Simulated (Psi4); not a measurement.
# BH2Cl (SMILES BCl) at TPSSh/def2-TZVP

What is the vertical ionisation energy of BH2Cl at TPSSh/def2-TZVP? 

Program for the calculation: Psi4 1.11.

2 further runs of the same task are left out: 2 set aside as unsound or not needed.

**1. The system as given**

BH2Cl has 4 atoms, charge 0, and is taken as a singlet. As SMILES, `BCl`. The coordinates come from a PBE0-D4/def2-TZVP relaxation.

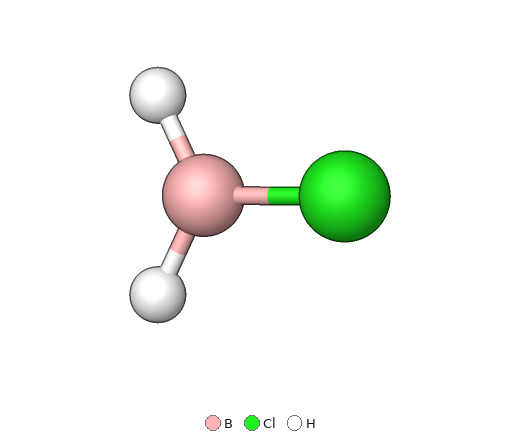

The structure, seen from a chosen angle (boron pink, chlorine green, hydrogen white).

**2. Energy and forces at TPSSh/def2-TZVP**

job.in

```
memory 1.6 GB

molecule {
  0 1
  B     -0.116700     0.021700    -0.075300
  Cl     1.365000    -0.395300     0.721200
  H     -1.106200    -0.559500     0.240400
  H     -0.086600     0.872800    -0.906600
  symmetry c1
  no_reorient
  no_com
}

set basis def2-TZVP
set reference rks
set puream true
set e_convergence 1e-09
set d_convergence 1e-08
set scf_type pk
set dft_radial_points 99
set dft_spherical_points 590

gradient('tpssh')
print_variables()
```

The run is started by

```console
psi4 -i job.in -o job.out -n 1
```

job.out:

```text
Psi4 1.11 release

gradient() will perform analytic gradient computation.

   => Loading Basis Set <=

    Name: DEF2-TZVP
    Role: ORBITAL
    Keyword: BASIS

         ---------------------------------------------------------
                                   SCF
                              RKS Reference
                        1 Threads,   1525 MiB Core
         ---------------------------------------------------------

  ==> Geometry <==

    Molecular point group: c1
    Full point group: C1

    Geometry (in Angstrom), charge = 0, multiplicity = 1:

       Center              X                  Y                   Z               Mass
    ------------   -----------------  -----------------  -----------------  -----------------
         B           -0.116700000000     0.021700000000    -0.075300000000    11.009305360000
         CL           1.365000000000    -0.395300000000     0.721200000000    34.968852682000
         H           -1.106200000000    -0.559500000000     0.240400000000     1.007825032230
         H           -0.086600000000     0.872800000000    -0.906600000000     1.007825032230

  Running in c1 symmetry.

  Rotational constants: A =      7.57570  B =      0.18728  C =      0.18278 [cm^-1]
  Rotational constants: A = 227113.77459  B =   5614.38208  C =   5479.49030 [MHz]
  Nuclear repulsion =   37.783015982108239

  Charge       = 0
  Multiplicity = 1
  Electrons    = 24
  Nalpha       = 12
  Nbeta        = 12

  ==> Algorithm <==

  SCF Algorithm Type is PK.
  DIIS enabled.
  MOM disabled.
  Fractional occupation disabled.
  Guess Type is SAD.
  Energy threshold   = 1.00e-09
  Density threshold  = 1.00e-08
  Integral threshold = 1.00e-12

  ==> Primary Basis <==

  Basis Set: DEF2-TZVP
    Blend: DEF2-TZVP
    Number of shells: 32
    Number of basis functions: 80
    Number of Cartesian functions: 90
    Spherical Harmonics?: true
    Max angular momentum: 3

  ==> DFT Potential <==

   => LibXC <=

    Version 7.1.2

   => Composite Functional: TPSSH <=

    TPSSh Hyb-GGA Exchange-Correlation Functional

    Deriv               =              1
    GGA                 =           TRUE
    Meta                =           TRUE

    Exchange Hybrid     =           TRUE
    MP2 Hybrid          =          FALSE

   => Exchange Functionals <=

    0.9000   Tao, Perdew, Staroverov & Scuseria

   => Exact (HF) Exchange <=

    0.1000               HF

   => Correlation Functionals <=

    1.0000   Tao, Perdew, Staroverov & Scuseria

   => LibXC Density Thresholds  <==

    XC_HYB_MGGA_XC_TPSSH:  1.00E-15

   => Molecular Quadrature <=

    Radial Scheme          =       TREUTLER
    Pruning Scheme         =           NONE
    Nuclear Scheme         =       TREUTLER

    Blocking Scheme        =         OCTREE
    BS radius alpha        =              1
    Pruning alpha          =              1
    Radial Points          =             99
    Spherical Points       =            590
    Total Points           =         223913
    Total Blocks           =           1675
    Max Points             =            256
    Max Functions          =             80
    Weights Tolerance      =       1.00E-15

  ==> Integral Setup <==

  Using in-core PK algorithm.
   Calculation information:
      Number of atoms:                   4
      Number of AO shells:              32
      Number of primitives:             59
      Number of atomic orbitals:        90
      Number of basis functions:        80

      Integral cutoff                 1.00e-12
      Number of threads:                 1

  Performing in-core PK
  Using 10500840 doubles for integral storage.
  We computed 136271 shell quartets total.
  Whereas there are 139656 unique shell quartets.

  ==> DiskJK: Disk-Based J/K Matrices <==

    J tasked:                  Yes
    K tasked:                  Yes
    wK tasked:                  No
    Memory [MiB]:              312
    Schwarz Cutoff:          1E-12

  Cached 50.0% of DFT collocation blocks in 0.561 [GiB].

  Minimum eigenvalue in the overlap matrix is 2.0659291384E-03.
  Reciprocal condition number of the overlap matrix is 3.7573951081E-04.
    Using symmetric orthogonalization.

  ==> Pre-Iterations <==

  SCF Guess: Superposition of Atomic Densities via on-the-fly atomic UHF (no occupation information).

   -------------------------
    Irrep   Nso     Nmo
   -------------------------
     A         80      80
   -------------------------
    Total      80      80
   -------------------------

  ==> Iterations <==

                        Total Energy        Delta E     RMS |[F,P]|

   @RKS iter SAD:  -485.93684300772946   -4.85937e+02   0.00000e+00
   @RKS iter   1:  -486.22039263541649   -2.83550e-01   5.09139e-03 ADIIS/DIIS
   @RKS iter   2:  -486.20079940157342    1.95932e-02   5.18147e-03 ADIIS/DIIS
   @RKS iter   3:  -486.30815435023607   -1.07355e-01   1.17557e-03 ADIIS/DIIS
   @RKS iter   4:  -486.31170836390328   -3.55401e-03   2.26036e-04 ADIIS/DIIS
   @RKS iter   5:  -486.31185317587722   -1.44812e-04   7.75620e-05 DIIS
   @RKS iter   6:  -486.31187384087826   -2.06650e-05   4.74285e-06 DIIS
   @RKS iter   7:  -486.31187392268077   -8.18025e-08   1.42076e-06 DIIS
   @RKS iter   8:  -486.31187393080603   -8.12526e-09   1.01680e-07 DIIS
   @RKS iter   9:  -486.31187393084400   -3.79714e-11   8.35070e-09 DIIS
  Energy and wave function converged.

  ==> Post-Iterations <==

   Electrons on quadrature grid:
      Ntotal   =   24.0000000677 ; deviation = 6.768e-08

    Orbital Energies [Eh]
    ---------------------

    Doubly Occupied:

       1A   -101.385347     2A     -9.388802     3A     -7.133488
       4A     -7.130679     5A     -7.127195     6A     -6.750976
       7A     -0.827706     8A     -0.507966     9A     -0.393914
      10A     -0.387127    11A     -0.347161    12A     -0.292819

    Virtual:

      13A     -0.081293    14A      0.060225    15A      0.062384
      16A      0.102850    17A      0.115358    18A      0.133825
      19A      0.146995    20A      0.173344    21A      0.267173
      22A      0.293639    23A      0.301601    24A      0.330500
      25A      0.365360    26A      0.392507    27A      0.441195
      28A      0.471828    29A      0.501166    30A      0.549061
      31A      0.639931    32A      0.642322    33A      0.700368
      34A      0.724191    35A      0.734258    36A      0.761425
      37A      0.872371    38A      0.912716    39A      0.992318
      40A      1.035657    41A      1.491265    42A      1.492965
      43A      1.617285    44A      1.628770    45A      1.693762
      46A      1.698448    47A      1.699477    48A      1.748621
      49A      1.766825    50A      1.804384    51A      1.808305
      52A      1.847712    53A      1.851183    54A      1.884194
      55A      1.887649    56A      1.989214    57A      2.019560
      58A      2.057995    59A      2.101826    60A      2.201774
      61A      2.216164    62A      2.277896    63A      2.343398
      64A      2.389118    65A      2.413635    66A      2.527188
      67A      2.536860    68A      2.559402    69A      2.861142
      70A      2.941784    71A      2.994668    72A      3.009602
      73A      3.228959    74A      3.275474    75A      3.427036
      76A     10.700989    77A     10.752700    78A     11.171127
      79A     14.433451    80A     24.866659

    Final Occupation by Irrep:
              A
    DOCC [    12 ]
    NA   [    12 ]
    NB   [    12 ]

  @RKS Final Energy:  -486.31187393084400

   => Energetics <=

    Nuclear Repulsion Energy =             37.7830159821082390
    One-Electron Energy =                -744.4895361606857023
    Two-Electron Energy =                 250.2650001855877235
    DFT Exchange-Correlation Energy =     -29.8703539378543219
    Empirical Dispersion Energy =           0.0000000000000000
    VV10 Nonlocal Energy =                  0.0000000000000000
    Total Energy =                       -486.3118739308440013

Computation Completed

Properties will be evaluated at   0.000000,   0.000000,   0.000000 [a0]

Properties computed using the SCF density matrix

 Multipole Moments:

 ------------------------------------------------------------------------------------
     Multipole            Electronic (a.u.)      Nuclear  (a.u.)        Total (a.u.)
 ------------------------------------------------------------------------------------

 L = 1.  Multiply by 2.5417464519 to convert [e a0] to [Debye]
 Dipole X            :        -40.6694096           40.4943742           -0.1750353
 Dipole Y            :         11.9513620          -11.9020621            0.0492999
 Dipole Z            :        -21.2925166           21.1983808           -0.0941359
 Magnitude           :                                                    0.2047667

 ------------------------------------------------------------------------------------

	total time  =         14 seconds =       0.23 minutes

         ------------------------------------------------------------
                                   SCF GRAD
         ------------------------------------------------------------

  ==> Geometry <==

    Molecular point group: c1
    Full point group: C1

    Geometry (in Angstrom), charge = 0, multiplicity = 1:

       Center              X                  Y                   Z               Mass
    ------------   -----------------  -----------------  -----------------  -----------------
         B           -0.116700000000     0.021700000000    -0.075300000000    11.009305360000
         CL           1.365000000000    -0.395300000000     0.721200000000    34.968852682000
         H           -1.106200000000    -0.559500000000     0.240400000000     1.007825032230
         H           -0.086600000000     0.872800000000    -0.906600000000     1.007825032230

  Nuclear repulsion =   37.783015982108239

  ==> Basis Set <==

  Basis Set: DEF2-TZVP
    Blend: DEF2-TZVP
    Number of shells: 32
    Number of basis functions: 80
    Number of Cartesian functions: 90
    Spherical Harmonics?: true
    Max angular momentum: 3

  ==> DirectJKGrad: Integral-Direct SCF Gradients <==

    Gradient:                    1
    J tasked:                  Yes
    K tasked:                  Yes
    wK tasked:                  No
    Integrals threads:           1
    Schwarz Cutoff:          1E-12

  ==> DFT Potential <==

   => LibXC <=

    Version 7.1.2

   => Composite Functional: TPSSH <=

    TPSSh Hyb-GGA Exchange-Correlation Functional

    Deriv               =              1
    GGA                 =           TRUE
    Meta                =           TRUE

    Exchange Hybrid     =           TRUE
    MP2 Hybrid          =          FALSE

   => Exchange Functionals <=

    0.9000   Tao, Perdew, Staroverov & Scuseria

   => Exact (HF) Exchange <=

    0.1000               HF

   => Correlation Functionals <=

    1.0000   Tao, Perdew, Staroverov & Scuseria

   => LibXC Density Thresholds  <==

    XC_HYB_MGGA_XC_TPSSH:  1.00E-15

   => Molecular Quadrature <=

    Radial Scheme          =       TREUTLER
    Pruning Scheme         =           NONE
    Nuclear Scheme         =       TREUTLER

    Blocking Scheme        =         OCTREE
    BS radius alpha        =              1
    Pruning alpha          =              1
    Radial Points          =             99
    Spherical Points       =            590
    Total Points           =         223913
    Total Blocks           =           1675
    Max Points             =            256
    Max Functions          =             80
    Weights Tolerance      =       1.00E-15

  -Total Gradient:
     Atom            X                  Y                   Z
    ------   -----------------  -----------------  -----------------
       1        0.004881364248    -0.001337648803     0.002586382814
       2       -0.003761106073     0.001055912905    -0.002018776830
       3       -0.001129753320    -0.000646503808     0.000344359569
       4        0.000008481585     0.000928523228    -0.000912508187

	total time  =          4 seconds =       0.07 minutes

  Variable Map:
  ----------------------------------------------------------------------------
  "CURRENT ENERGY"              =>    -486.311873930844
  "CURRENT REFERENCE ENERGY"    =>    -486.311873930844
  "DD SOLVATION ENERGY"         =>       0.000000000000
  "DFT FUNCTIONAL TOTAL ENERGY" =>    -486.311873930844
  "DFT TOTAL ENERGY"            =>    -486.311873930844
  "DFT VV10 ENERGY"             =>       0.000000000000
  "DFT XC ENERGY"               =>     -29.870353937854
  "GRID ELECTRONS ALPHA"        =>      12.000000033838
  "GRID ELECTRONS BETA"         =>      12.000000033838
  "GRID ELECTRONS TOTAL"        =>      24.000000067676
  "NUCLEAR REPULSION ENERGY"    =>      37.783015982108
  "ONE-ELECTRON ENERGY"         =>    -744.489536160686
  "PCM POLARIZATION ENERGY"     =>       0.000000000000
  "PE ENERGY"                   =>       0.000000000000
  "SCF ITERATION ENERGY"        =>    -486.311873930844
  "SCF ITERATIONS"              =>       9.000000000000
  "SCF TOTAL ENERGY"            =>    -486.311873930844
  "TWO-ELECTRON ENERGY"         =>     250.265000185588
  "XC GRID RADIAL POINTS"       =>      99.000000000000
  "XC GRID SPHERICAL POINTS"    =>     590.000000000000
  "XC GRID TOTAL POINTS"        =>  223913.000000000000

  Array Variable Map:
  ----------------------------------------------------------------------------
  "CURRENT DIPOLE"              =>      -0.175035339386 ... -0.094135873489 1 by 3
  "CURRENT GRADIENT"            =>       0.004881364248 ... -0.000912508187 4 by 3
  "DFT TOTAL GRADIENT"          =>       0.004881364248 ... -0.000912508187 4 by 3
  "SCF DIPOLE"                  =>      -0.175035339386 ... -0.094135873489 1 by 3
  "SCF TOTAL ENERGIES"          =>    -485.936843007729 ... -486.311873930844 1 by 10
  "SCF TOTAL GRADIENT"          =>       0.004881364248 ... -0.000912508187 4 by 3

    Psi4 run time: 0:00:17.87
```

Run time: 19 s. Hardware: 1 thread of Intel Xeon 6975P-C (Granite Rapids), shared host; peak memory 0.88 GiB.

(Part 1 of 2 ends here.)
